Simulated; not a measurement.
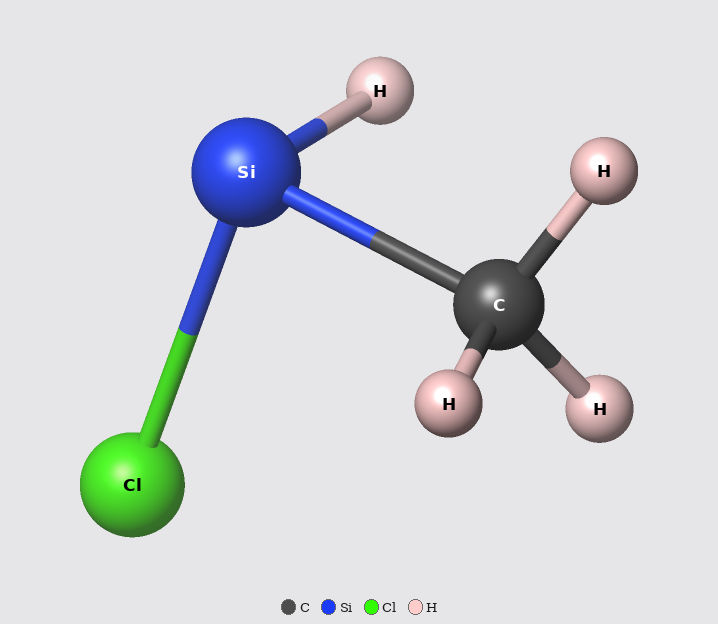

State: charge −1, singlet. The geometry was computed by an optimisation with PBE-D4/def2-SVPD. No frequency run is at hand to confirm it as a minimum. Level of theory: RKS PBE-D4/def2-SVPD.

Estimate the dispersion correction.

Answer. −16.7 kJ/mol.

The run behind this (7 atoms in its input) took 25 s of wall time on 2 threads of Arm Neoverse V1. The host was shared with other jobs. The program was a development build.
